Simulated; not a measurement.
**CH₄Cl₃HfN: density, localisation and related maps**

The calculation's input:

```
crystal:
  periodic: [false, false, false]
  atoms:
    - {symbol: C, position_ang: [0.281660, -1.302487, 0.834474]}
    - {symbol: Cl, position_ang: [-2.399228, 0.163224, -1.739819]}
    - {symbol: Cl, position_ang: [0.946025, 2.038951, -2.668563]}
    - {symbol: Cl, position_ang: [-0.825245, 2.537931, 0.823434]}
    - {symbol: Hf, position_ang: [-0.373453, 1.088609, -0.976194]}
    - {symbol: N, position_ang: [0.692790, -0.417179, -0.237512]}
    - {symbol: H, position_ang: [0.223954, -2.353922, 0.504257]}
    - {symbol: H, position_ang: [-0.721980, -1.026490, 1.197677]}
    - {symbol: H, position_ang: [0.961877, -1.246587, 1.701719]}
    - {symbol: H, position_ang: [1.618968, -0.642646, -0.598997]}
basis:
  gaussian:
    orbitals: def2-SVPD
output: {forces: true, orbitals: {seedname: orbitals}}
hamiltonian:
  xc: {name: PBE0}
```

Launched as:

```sh
dft run input.yaml --threads 2 --pin off --max-ram 6090MiB --events-out events.jsonl --progress --plain --runs-dir runs
```

Geometry: PBE0-D4/def2-SVP; core potentials replace the inner electrons of Hf.

Method: isolated molecule in a Gaussian basis; Kohn-Sham density functional theory, functional PBE0.

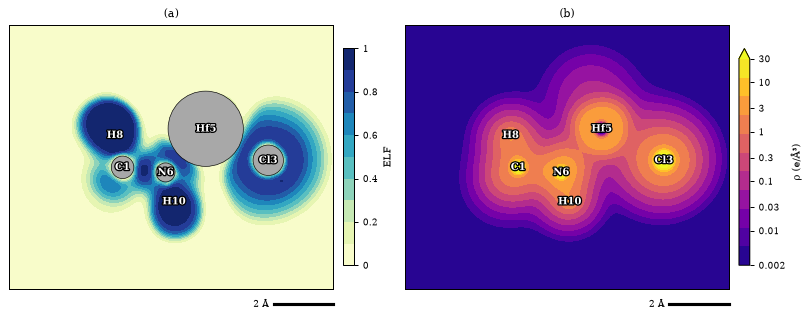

Figure 1. (a) ELF; (b) electron density on the plane of atoms N6, C1 and H8. Grey discs cover the atomic cores in the ELF map.

Question: What do the fields say about this system?

Answer:
- Atoms in the plane: C, Cl, Hf, N and H.
- C–N (1.45 Å): the density is about 1.9 e/Å³ at the midpoint; the ELF peaks at about 0.95 between the atoms; a covalent bond.
- Hf–N (1.99 Å): ρ is about 0.92 e/Å³ halfway; the ELF peaks at about 0.90 in the valence shell of N, 0.6 Å from its nucleus, and is about 0.30 at the midpoint.
- Hf–Cl (2.35 Å): ρ is about 0.57 e/Å³ halfway; the ELF peaks at about 0.85 in the valence shell of Cl, 0.8 Å from its nucleus, and is about 0.35 at the midpoint.
- N–H (1.02 Å): ρ at the midpoint is about 2.8 e/Å³; the ELF climbs to about 1 towards the hydrogen, as it does in any bond to H: an ordinary covalent bond to hydrogen.
- C–H (1.10 Å): the density is about 1.9 e/Å³ at the midpoint; the ELF climbs to about 1 towards the hydrogen (an ordinary covalent bond to hydrogen).

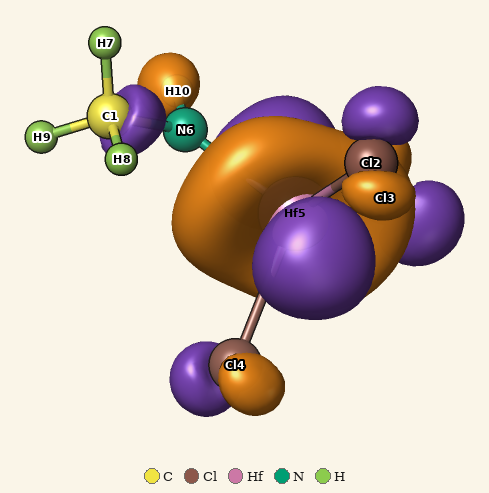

Figure 2. The LUMO at ±0.1 Å⁻³ᐟ² (orange and purple are the two phases), seen at an oblique angle.

Question: Where does this orbital lie, and at what energy?

Answer: Its weight (Hirshfeld) is mainly on Hf5 (about 65 %), Cl3 (about 10 %), Cl2 (about 5 %) and Cl4 (about 5 %). Its energy is −1.82 eV.

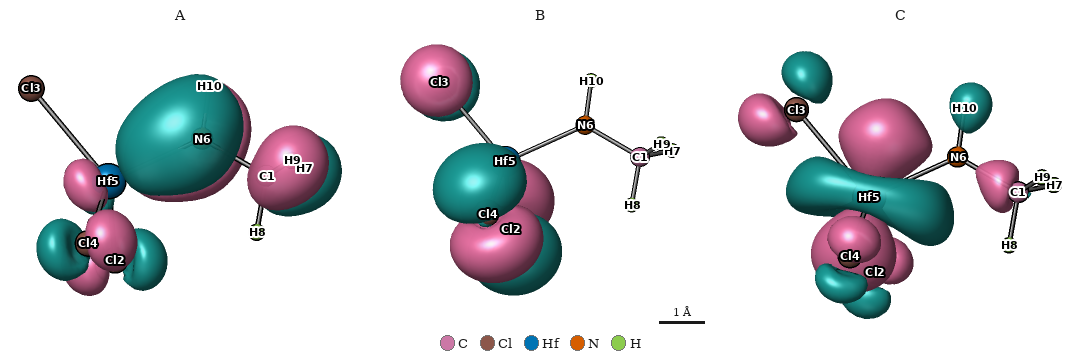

Figure 3. Three frontier orbitals at ±0.1 Å⁻³ᐟ² (teal and pink are the two phases), in no order.

Question: Order the three orbitals by energy and name them.

Answer: B is the HOMO−1 (−9.30 eV). It lies mainly on Cl2 (about 40 %), Cl4 (about 40 %) and Cl3 (about 15 %); largely a combination of lone pairs on Cl2, Cl4 and Cl3. A is the HOMO (−7.83 eV). It lies mainly on N6 (about 50 %), Hf5 (about 15 %) and C1 (about 10 %). C is the LUMO (−1.82 eV). It lies mainly on Hf5 (about 65 %), Cl3 (about 10 %), Cl2 (about 5 %) and Cl4 (about 5 %).

Question: What is the HOMO–LUMO gap?

Answer: 6.01 eV between the orbital energies.

The run behind this (10 atoms in its input) needed 9.9 s (wall time) on 2 threads of Arm Neoverse V2. The host was shared, and the program was a development build.
